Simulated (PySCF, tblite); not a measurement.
# C₂H₆FNSi: bond homolysis, EPR parameters, part 2 of 4

tblite 0.8.0 and PySCF 2.14.0. Atoms count from 0. Earlier steps stand in the parts before.

## Step 9: Vibrational analysis with GFN2-xTB

What the job is given:

```
{"job": {"kind": "ir", "xc": "GFN2-xTB", "basis": "xTB"}, "charge": 0, "multiplicity": 2}
F     -1.000319     1.180736    -1.239655
C     -1.668841     0.241922    -0.451274
C     -0.784793    -0.507538     0.436796
N      0.400659    -0.538699     0.688105
Si     2.001603     0.065067     0.407020
H     -2.176547    -0.439939    -1.141213
H     -2.408432     0.796840     0.135112
H      2.380268     0.532914     1.736521
H      2.705209    -1.141188    -0.016708
H      2.099401     1.129507    -0.590812
```

Output:

```text
mode    cm-1     km/mol
  1      73.7      1.17
  2      81.3      4.82
  3     111.4     18.90
  4     249.9      1.71
  5     297.5      0.21
  6     511.8     49.81
  7     586.9     32.82
  8     601.3    105.97
  9     671.0     63.77
 10     749.2    204.96
 11     790.8    157.00
 12     793.3    369.37
 13     858.9      2.13
 14     874.8    158.27
 15     992.0      8.02
 16    1178.4      5.17
 17    1265.8      2.55
 18    1375.8     15.02
 19    1965.0    109.05
 20    2259.5    318.24
 21    2297.0    379.83
 22    2301.0    103.03
 23    2939.1      6.23
 24    2946.4      9.30
ZPE 160.129  H(298)-E 181.346  G(298)-E 77.276 kJ/mol  S 349.05 J/(mol K)
```

Hardware: 1 thread of Intel Xeon at 2.50GHz, shared host.

Which atoms move in the most intense modes:

```
cm⁻¹  km/mol                                atoms
 601   106.0                     H7 39 %, H8 39 %
 749   205.0                     H8 47 %, H7 47 %
 791   157.0            H9 57 %, H8 21 %, H7 17 %
 793   369.4  H7 34 %, H8 29 %, H9 25 %, Si4 10 %
 875   158.3                     C1 60 %, F0 35 %
1965   109.0                     C2 54 %, N3 45 %
2260   318.2                              H9 91 %
2297   379.8                     H7 52 %, H8 44 %
```

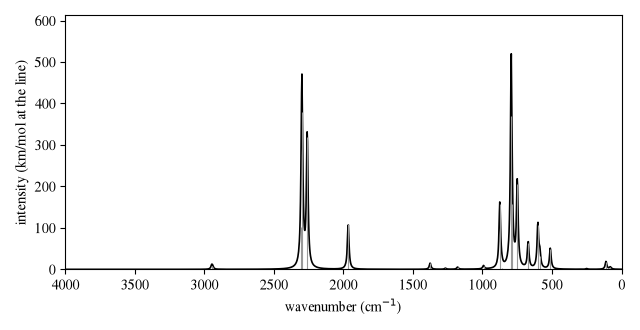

The infrared spectrum from these modes, unscaled. Lines are broadened to a width of 14 cm⁻¹ (Lorentzian).

## Step 10: Single point (C2H5FNSi radical, FC/[C]=N\[SiH3]): wB97X-D3(BJ)/def2-TZVP

Geometry: GFN2-xTB.

The job, as its differences from that of step 9:

```diff
@@ -1,2 +1,2 @@
-{"job": {"kind": "ir", "xc": "GFN2-xTB", "basis": "xTB"}, "charge": 0, "multiplicity": 2}
+{"job": {"kind": "sp", "xc": "wB97X", "basis": "def2-TZVP", "d3": "d3bj", "grid": 2}, "charge": 0, "multiplicity": 2}
 F     -1.000319     1.180736    -1.239655
```

Output:

```text
coarse grid: 9048 points
cycle   1  E = -523.3406719131  dE =  5.230e-01  |g| = 4.481e-01  |ddm| = 1.727e+00
cycle   2  E = -523.3294597808  dE =  1.121e-02  |g| = 5.465e-01  |ddm| = 5.385e-01
cycle   3  E = -523.4243459126  dE = -9.489e-02  |g| = 4.634e-02  |ddm| = 2.712e-01
cycle   4  E = -523.4254784492  dE = -1.133e-03  |g| = 2.943e-02  |ddm| = 6.002e-02
cycle   5  E = -523.4259268177  dE = -4.484e-04  |g| = 1.026e-02  |ddm| = 2.826e-02
cycle   6  E = -523.4260031741  dE = -7.636e-05  |g| = 3.488e-03  |ddm| = 1.289e-02
cycle   7  E = -523.4260241214  dE = -2.095e-05  |g| = 1.646e-03  |ddm| = 7.908e-03
cycle   8  E = -523.4260309832  dE = -6.862e-06  |g| = 7.758e-04  |ddm| = 4.171e-03
final grid: 83800 points
cycle   9  E = -523.4209464089  dE = -3.962e-05  |g| = 2.769e-03  |ddm| = 1.745e-02
cycle  10  E = -523.4209477597  dE = -1.351e-06  |g| = 2.381e-03  |ddm| = 2.971e-03
cycle  11  E = -523.4209494018  dE = -1.642e-06  |g| = 4.699e-04  |ddm| = 1.406e-03
cycle  12  E = -523.4209496713  dE = -2.695e-07  |g| = 2.518e-04  |ddm| = 5.194e-04
cycle  13  E = -523.4209498243  dE = -1.530e-07  |g| = 1.469e-04  |ddm| = 4.560e-04
cycle  14  E = -523.4209499179  dE = -9.364e-08  |g| = 8.008e-05  |ddm| = 5.142e-04
cycle  15  E = -523.4209499316  dE = -1.374e-08  |g| = 4.240e-05  |ddm| = 2.082e-04
cycle  16  E = -523.4209499338  dE = -2.189e-09  |g| = 1.269e-05  |ddm| = 6.538e-05
converged SCF energy = -523.4209499338
```

Run time: 50 s. Hardware: 1 thread of Intel Xeon at 2.50GHz, shared host; peak memory 0.64 GiB.

## Step 11: Optimising the geometry with GFN2-xTB

This step treats C2H6NSi radical, labelled `[CH2]/C=N\[SiH3]` (the label fixes atoms and charge, not where charge and spin sit).

What the job is given:

```
{"job": {"kind": "relax", "xc": "GFN2-xTB", "basis": "xTB"}, "charge": 0, "multiplicity": 2}
C     -1.546600     0.245900    -0.437400
C     -0.842300    -0.621600     0.524300
N      0.396700    -0.685900     0.818000
Si     1.851100     0.100500     0.337600
H     -2.077300    -0.371700    -1.167700
H     -2.313000     0.861800     0.091600
H     -1.519200    -1.299100     1.056900
H      2.316000     0.608400     1.656600
H      2.638400    -1.074400    -0.097300
H      1.863900     1.143500    -0.642000
```

Output:

```text
step      E/eV     max force
  0    -323.38005    2.471
  1    -323.47317    2.382
  2    -323.53762    0.656
  3    -323.55351    0.383
  4    -323.57418    0.368
  5    -323.58084    0.425
  6    -323.58800    0.337
  7    -323.59329    0.256
  8    -323.59954    0.215
  9    -323.60366    0.164
 10    -323.60613    0.117
 11    -323.60753    0.115
 12    -323.60871    0.120
 13    -323.61003    0.123
 14    -323.61146    0.108
 15    -323.61294    0.121
 16    -323.61463    0.129
 17    -323.61673    0.139
 18    -323.61946    0.176
 19    -323.62362    0.238
 20    -323.63109    0.390
 21    -323.64515    0.745
 22    -323.66838    1.045
 23    -323.71072    0.683
 24    -323.72811    1.682
 25    -323.82523    0.807
 26    -323.87485    0.797
 27    -323.90074    0.636
 28    -323.92637    0.723
 29    -323.97215    0.860
 30    -324.03619    1.068
 31    -324.10336    1.178
 32    -324.14989    1.361
 33    -324.20056    0.971
 34    -324.18929    2.252
 35    -324.27264    0.603
 36    -324.29252    0.443
 37    -324.31663    0.442
 38    -324.33313    0.425
 39    -324.36075    0.386
 40    -324.38071    0.694
 41    -324.39830    0.697
 42    -324.41842    0.479
 43    -324.43098    0.264
 44    -324.43558    0.231
 45    -324.43903    0.179
 46    -324.44203    0.156
 47    -324.44563    0.154
 48    -324.44870    0.133
 49    -324.45082    0.130
 50    -324.45245    0.119
 51    -324.45373    0.115
 52    -324.45485    0.090
 53    -324.45607    0.096
 54    -324.45725    0.112
 55    -324.45845    0.119
 56    -324.45965    0.092
 57    -324.46064    0.094
 58    -324.46136    0.080
 59    -324.46183    0.058
 60    -324.46212    0.059
 61    -324.46246    0.053
 62    -324.46295    0.066
 63    -324.46341    0.070
 64    -324.46368    0.044
 65    -324.46382    0.033
 66    -324.46394    0.033
 67    -324.46413    0.052
 68    -324.46445    0.078
 69    -324.46484    0.083
 70    -324.46522    0.060
 71    -324.46550    0.052
 72    -324.46573    0.045
 73    -324.46589    0.052
 74    -324.46599    0.035
 75    -324.46603    0.018
 76    -324.46605    0.012
 77    -324.46607    0.015
 78    -324.46608    0.017
 79    -324.46610    0.013
 80    -324.46612    0.009
```

Relaxation path: (not every step is listed)

```
step  energy from step 0 (eV)  largest force (eV/Å)
   0                   0.0000                2.4709
   1                  -0.0931                2.3818
   2                  -0.1576                0.6556
   3                  -0.1735                0.3826
   4                  -0.1941                0.3678
   5                  -0.2008                0.4247
   6                  -0.2080                0.3374
   7                  -0.2132                0.2563
   8                  -0.2195                0.2148
  14                  -0.2314                0.1080
  20                  -0.2510                0.3904
  26                  -0.4948                0.7968
  32                  -0.7698                1.3607
  38                  -0.9531                0.4248
  44                  -1.0555                0.2307
  50                  -1.0724                0.1190
  56                  -1.0796                0.0922
  62                  -1.0829                0.0661
  68                  -1.0844                0.0778
  74                  -1.0859                0.0353
  75                  -1.0860                0.0181
  76                  -1.0860                0.0124
  77                  -1.0860                0.0149
  78                  -1.0860                0.0168
  79                  -1.0861                0.0133
  80                  -1.0861                0.0092
```

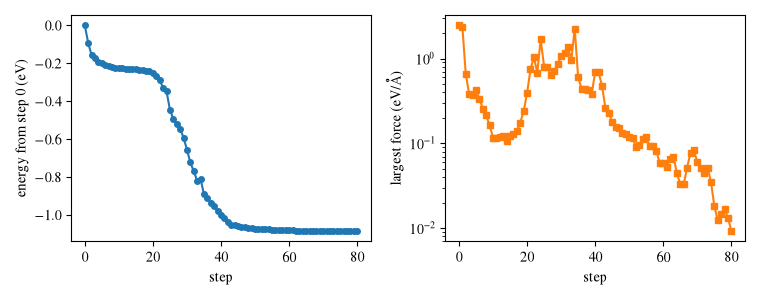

Energy and force, step by step.

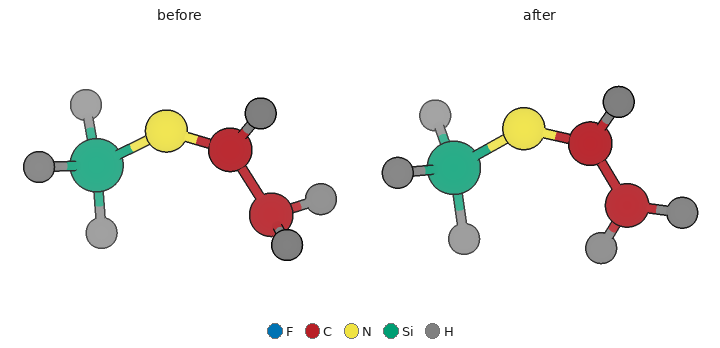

Before and after, at one scale.

Distances of close pairs at the start and the end, largest changes first:

```
  bond  before (Å)  after (Å)  change (Å)
 C0–C1       1.474      1.372      -0.103
 C0–H5       1.116      1.076      -0.041
Si3–H9       1.431      1.472      +0.041
N2–Si3       1.722      1.697      -0.025
 C1–N2       1.275      1.299      +0.024
Si3–H7       1.488      1.465      -0.023
 C0–H4       1.094      1.075      -0.019
Si3–H8       1.480      1.464      -0.015
```

The end geometry stands in the next job.

## Step 12: Infrared spectrum with GFN2-xTB

What the job is given:

```
{"job": {"kind": "ir", "xc": "GFN2-xTB", "basis": "xTB"}, "charge": 0, "multiplicity": 2}
C     -1.581693     0.058831    -0.345314
C     -0.927505    -0.784382     0.516440
N      0.333764    -0.764393     0.827248
Si     1.719086     0.131375     0.428491
H     -2.636048    -0.037748    -0.530844
H     -1.046239     0.842781    -0.850930
H     -1.513355    -1.562644     1.009679
H      2.155228     0.687722     1.711949
H      2.653009    -0.881563    -0.067476
H      1.611388     1.217351    -0.558668
```

Output:

```text
mode    cm-1     km/mol
  1      43.4      0.02
  2     147.6      6.36
  3     164.1      3.92
  4     463.3     14.95
  5     484.0      2.59
  6     556.7     68.23
  7     561.0     71.81
  8     740.2    140.43
  9     757.9     65.80
 10     759.3     22.49
 11     796.1    123.02
 12     814.6    333.03
 13     903.7      4.44
 14     999.8      3.16
 15    1255.1     22.42
 16    1325.1      2.36
 17    1439.6     12.99
 18    1473.0      3.23
 19    2167.5    345.83
 20    2220.0    285.30
 21    2237.0     77.50
 22    2931.8     58.24
 23    3111.9      4.33
 24    3155.6     26.76
ZPE 176.499  H(298)-E 195.690  G(298)-E 98.354 kJ/mol  S 326.47 J/(mol K)
```

Hardware: 1 thread of Intel Xeon at 2.50GHz, shared host.

The strongest bands and the atoms that carry them (share of the mass-weighted mode):

```
cm⁻¹  km/mol                                atoms
 557    68.2   H7 34 %, N2 16 %, C1 11 %, H9 11 %
 561    71.8            H8 38 %, N2 15 %, H9 10 %
 740   140.4                     H7 48 %, H8 48 %
 796   123.0            H9 57 %, H8 18 %, H7 18 %
 815   333.0  Si3 25 %, H8 22 %, H7 21 %, H9 21 %
2168   345.8                              H9 92 %
2220   285.3                     H7 71 %, H8 25 %
2237    77.5                     H8 70 %, H7 23 %
```

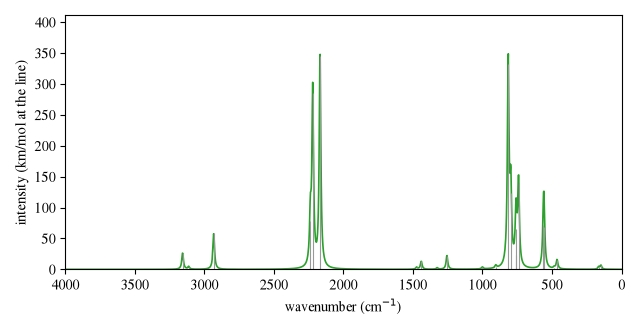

The infrared spectrum from these modes, unscaled. Lines are broadened to a width of 14 cm⁻¹ (Lorentzian).

## Step 13: Single point (F radical): wB97X-D3(BJ)/def2-TZVP

Geometry: atom.

What the job is given:

```
{"job": {"kind": "sp", "xc": "wB97X", "basis": "def2-TZVP", "d3": "d3bj", "grid": 2}, "charge": 0, "multiplicity": 2}
F      0.000000     0.000000     0.000000
```

Output:

```text
coarse grid: 1088 points
cycle   1  E = -99.7668966585  dE = -1.819e-01  |g| = 1.189e-01  |ddm| = 4.753e-01
cycle   2  E = -99.7704845952  dE = -3.588e-03  |g| = 2.870e-02  |ddm| = 4.751e-02
cycle   3  E = -99.7707152125  dE = -2.306e-04  |g| = 1.679e-02  |ddm| = 1.905e-02
cycle   4  E = -99.7707926910  dE = -7.748e-05  |g| = 2.318e-03  |ddm| = 7.027e-03
cycle   5  E = -99.7707967296  dE = -4.039e-06  |g| = 3.365e-04  |ddm| = 2.438e-03
final grid: 11608 points
cycle   6  E = -99.7737899421  dE = -7.940e-06  |g| = 2.480e-03  |ddm| = 2.708e-03
cycle   7  E = -99.7737906372  dE = -6.951e-07  |g| = 1.729e-03  |ddm| = 1.561e-03
cycle   8  E = -99.7737913493  dE = -7.121e-07  |g| = 4.034e-05  |ddm| = 6.342e-04
cycle   9  E = -99.7737913499  dE = -5.647e-10  |g| = 3.207e-06  |ddm| = 2.809e-05
converged SCF energy = -99.7737913499
```

Run time: 0.44 s. Hardware: 1 thread of Intel Xeon at 2.50GHz, shared host.

## Step 14: Single point (C2H6NSi radical): wB97X-D3(BJ)/def2-TZVP

Geometry: GFN2-xTB.

What the job is given:

```
{"job": {"kind": "sp", "xc": "wB97X", "basis": "def2-TZVP", "d3": "d3bj", "grid": 2}, "charge": 0, "multiplicity": 2}
C     -1.581693     0.058831    -0.345314
C     -0.927505    -0.784382     0.516440
N      0.333764    -0.764393     0.827248
Si     1.719086     0.131375     0.428491
H     -2.636048    -0.037748    -0.530844
H     -1.046239     0.842781    -0.850930
H     -1.513355    -1.562644     1.009679
H      2.155228     0.687722     1.711949
H      2.653009    -0.881563    -0.067476
H      1.611388     1.217351    -0.558668
```

Output:

```text
coarse grid: 8584 points
cycle   1  E = -424.1022756927  dE =  3.608e-01  |g| = 2.901e-01  |ddm| = 1.627e+00
cycle   2  E = -424.1050372203  dE = -2.762e-03  |g| = 3.317e-01  |ddm| = 4.052e-01
cycle   3  E = -424.1507822339  dE = -4.575e-02  |g| = 3.452e-02  |ddm| = 2.276e-01
cycle   4  E = -424.1523496870  dE = -1.567e-03  |g| = 1.682e-02  |ddm| = 5.428e-02
cycle   5  E = -424.1527727838  dE = -4.231e-04  |g| = 7.527e-03  |ddm| = 2.551e-02
cycle   6  E = -424.1529211938  dE = -1.484e-04  |g| = 3.759e-03  |ddm| = 1.531e-02
cycle   7  E = -424.1529517537  dE = -3.056e-05  |g| = 1.485e-03  |ddm| = 7.560e-03
cycle   8  E = -424.1529558972  dE = -4.144e-06  |g| = 5.690e-04  |ddm| = 2.598e-03
final grid: 77568 points
cycle   9  E = -424.1432054149  dE = -2.391e-05  |g| = 1.302e-03  |ddm| = 1.554e-02
cycle  10  E = -424.1432066604  dE = -1.246e-06  |g| = 6.894e-04  |ddm| = 2.066e-03
cycle  11  E = -424.1432070678  dE = -4.073e-07  |g| = 3.254e-04  |ddm| = 5.883e-04
cycle  12  E = -424.1432073181  dE = -2.503e-07  |g| = 1.953e-04  |ddm| = 6.023e-04
cycle  13  E = -424.1432074400  dE = -1.220e-07  |g| = 1.480e-04  |ddm| = 3.714e-04
cycle  14  E = -424.1432075100  dE = -6.998e-08  |g| = 4.028e-05  |ddm| = 4.365e-04
cycle  15  E = -424.1432075168  dE = -6.832e-09  |g| = 1.708e-05  |ddm| = 1.289e-04
converged SCF energy = -424.1432075168
```

Run time: 39 s. Hardware: 1 thread of Intel Xeon at 2.50GHz, shared host; peak memory 0.59 GiB.

## Step 15: Geometry optimisation with GFN2-xTB

This step treats C₂H₃FN radical, labelled `[N]=CCF` (the label fixes atoms and charge, not where charge and spin sit).

What the job is given:

```
{"job": {"kind": "relax", "xc": "GFN2-xTB", "basis": "xTB"}, "charge": 0, "multiplicity": 2}
F     -0.722800     1.101200    -1.114100
C     -1.573600     0.260700    -0.455100
C     -0.814200    -0.637800     0.550500
N      0.376800    -0.663700     0.794200
H     -2.077300    -0.371700    -1.167700
H     -2.313000     0.861800     0.091600
H     -1.519200    -1.299100     1.056900
```

Output:

```text
step      E/eV     max force
  0    -363.11454    0.887
  1    -363.12824    0.243
  2    -363.13026    0.189
  3    -363.13152    0.165
  4    -363.13231    0.083
  5    -363.13277    0.049
  6    -363.13292    0.041
  7    -363.13307    0.024
  8    -363.13312    0.023
  9    -363.13316    0.022
 10    -363.13318    0.016
 11    -363.13319    0.010
 12    -363.13320    0.008
```

Relaxation path:

```
step  energy from step 0 (eV)  largest force (eV/Å)
   0                   0.0000                0.8866
   1                  -0.0137                0.2425
   2                  -0.0157                0.1889
   3                  -0.0170                0.1652
   4                  -0.0178                0.0832
   5                  -0.0182                0.0491
   6                  -0.0184                0.0410
   7                  -0.0185                0.0241
   8                  -0.0186                0.0234
   9                  -0.0186                0.0216
  10                  -0.0186                0.0163
  11                  -0.0187                0.0100
  12                  -0.0187                0.0081
```

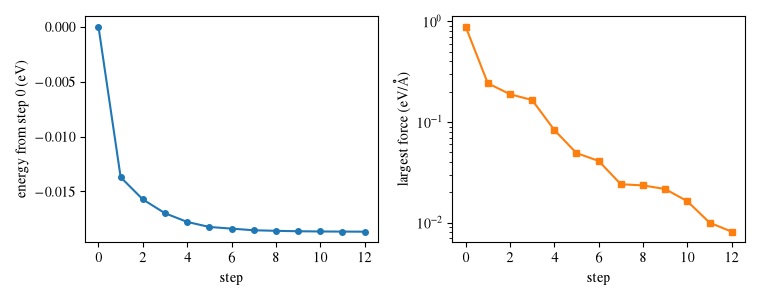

Energy and force, step by step.

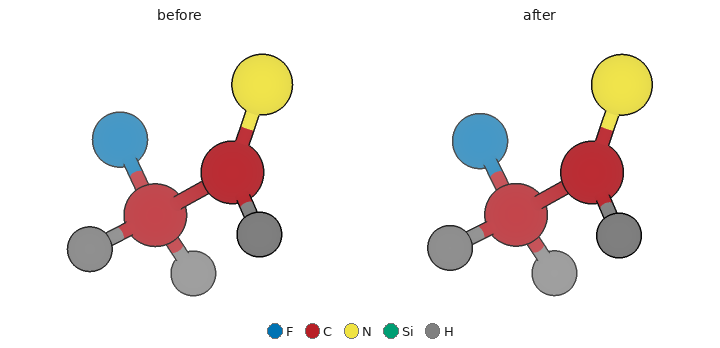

The geometry before (left) and after (right).

Close pairs (by a distance rule), those that changed most:

```
 bond  before (Å)  after (Å)  change (Å)
C1–C2       1.548      1.524      -0.024
C1–H4       1.078      1.096      +0.019
C2–H6       1.091      1.102      +0.010
F0–C1       1.365      1.357      -0.008
C1–H5       1.099      1.097      -0.002
C2–N3       1.216      1.215      -0.001
```

The final coordinates are the input of the step that follows.

## Step 16: Infrared spectrum with GFN2-xTB

What the job is given:

```
{"job": {"kind": "ir", "xc": "GFN2-xTB", "basis": "xTB"}, "charge": 0, "multiplicity": 2}
F     -0.739570     1.096639    -1.111808
C     -1.566055     0.253977    -0.442144
C     -0.816215    -0.630729     0.546003
N      0.374130    -0.657694     0.789624
H     -2.067899    -0.379936    -1.182672
H     -2.295543     0.865014     0.102695
H     -1.532075    -1.295927     1.054640
```

Output:

```text
mode    cm-1     km/mol
  1     131.7      0.98
  2     249.5      3.23
  3     586.7     21.23
  4     691.1      4.42
  5     877.1      3.20
  6     946.7      1.31
  7    1044.2     85.59
  8    1147.9     29.70
  9    1194.7      3.81
 10    1276.9      7.81
 11    1392.8      2.69
 12    1836.3      7.83
 13    2760.3      5.10
 14    2924.4     12.06
 15    2929.5     15.92
ZPE 119.565  H(298)-E 133.789  G(298)-E 47.412 kJ/mol  S 289.71 J/(mol K)
```

Hardware: 1 thread of Intel Xeon at 2.50GHz, shared host.

Which atoms move in the most intense modes:

```
cm⁻¹  km/mol                               atoms
 587    21.2  C2 47 %, C1 19 %, F0 16 %, N3 12 %
1044    85.6           C1 34 %, H6 28 %, F0 26 %
1148    29.7           H6 57 %, C1 18 %, F0 11 %
1277     7.8           H4 37 %, H5 37 %, C1 20 %
1836     7.8                    C2 53 %, N3 46 %
2760     5.1                             H6 94 %
2924    12.1                    H5 58 %, H4 33 %
2930    15.9                    H4 60 %, H5 36 %
```

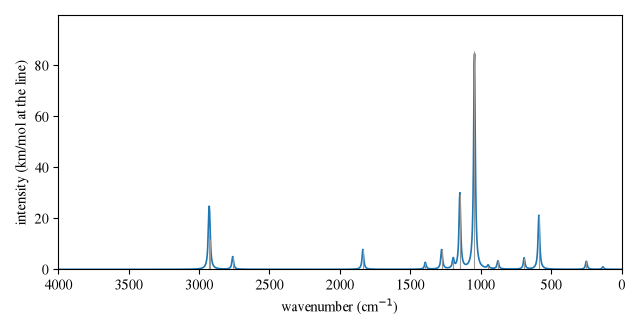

The infrared spectrum from these modes, unscaled. Lines are broadened to a width of 14 cm⁻¹ (Lorentzian).

## Step 17: Optimising the geometry with GFN2-xTB

This step treats SiH₃ radical, labelled `[SiH3]` (the label fixes atoms and charge, not where charge and spin sit).

What the job is given:

```
{"job": {"kind": "relax", "xc": "GFN2-xTB", "basis": "xTB"}, "charge": 0, "multiplicity": 2}
Si     1.869900     0.079700     0.352900
H      2.293800     0.608000     1.628500
H      2.646800    -1.075200    -0.092900
H      1.870700     1.160800    -0.667900
```

Output:

```text
step      E/eV     max force
  0     -86.78048    0.805
  1     -86.79211    0.492
  2     -86.79925    0.306
  3     -86.80134    0.257
  4     -86.80837    0.194
  5     -86.81017    0.180
  6     -86.81193    0.072
  7     -86.81213    0.025
  8     -86.81218    0.004
```

Relaxation path:

```
step  energy from step 0 (eV)  largest force (eV/Å)
   0                   0.0000                0.8047
   1                  -0.0116                0.4918
   2                  -0.0188                0.3063
   3                  -0.0209                0.2568
   4                  -0.0279                0.1940
   5                  -0.0297                0.1802
   6                  -0.0315                0.0725
   7                  -0.0316                0.0248
   8                  -0.0317                0.0042
```

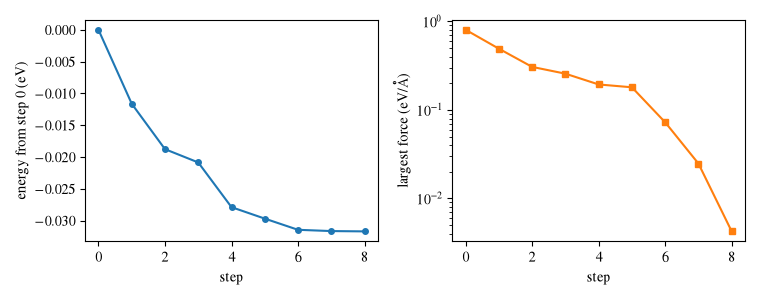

Energy and force, step by step.

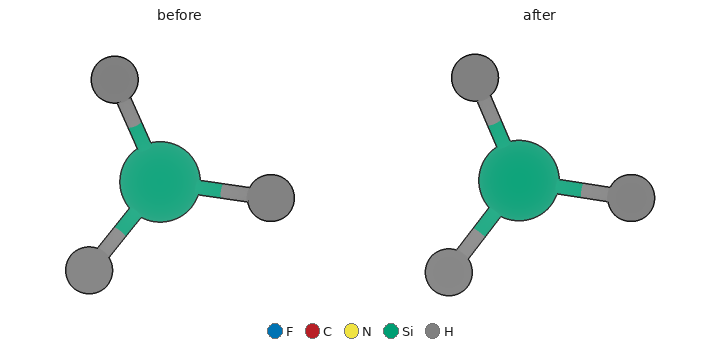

Before and after, at one scale.

Distances of close pairs at the start and the end, largest changes first:

```
  bond  before (Å)  after (Å)  change (Å)
Si0–H3       1.487      1.449      -0.038
Si0–H2       1.462      1.449      -0.012
Si0–H1       1.444      1.449      +0.005
```

The final coordinates are the input of the step that follows.

## Step 18: Infrared spectrum with GFN2-xTB

What the job is given:

```
{"job": {"kind": "ir", "xc": "GFN2-xTB", "basis": "xTB"}, "charge": 0, "multiplicity": 2}
Si     1.945718     0.120675     0.329795
H      2.274523     0.591390     1.660260
H      2.623636    -1.090445    -0.086879
H      1.837334     1.151734    -0.682556
```

Output:

```text
mode    cm-1     km/mol
  1     489.8     31.67
  2     764.5    211.83
  3     765.5    212.46
  4    2359.4      4.02
  5    2389.6    491.61
  6    2389.8    491.68
ZPE 54.781  H(298)-E 65.774  G(298)-E 0.451 kJ/mol  S 219.09 J/(mol K)
```

Which atoms move in the most intense modes:

```
cm⁻¹  km/mol                      atoms
 490    31.7  H2 30 %, H1 30 %, H3 30 %
 764   211.8  H2 60 %, H1 22 %, H3 13 %
 766   212.5           H3 51 %, H1 41 %
2359     4.0  H2 35 %, H1 33 %, H3 32 %
2390   491.6           H2 58 %, H1 33 %
2390   491.7           H3 60 %, H1 31 %
```

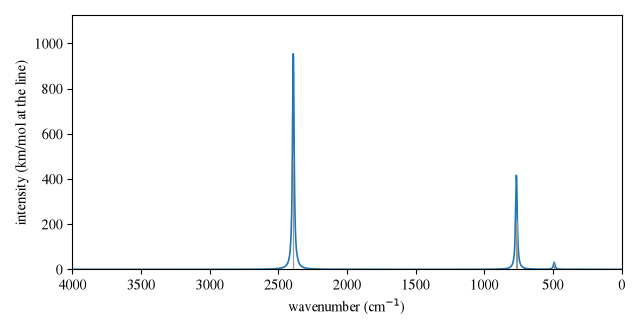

The infrared spectrum from these modes, unscaled. Lines are broadened to a width of 14 cm⁻¹ (Lorentzian).

[end of part 2 of 4]
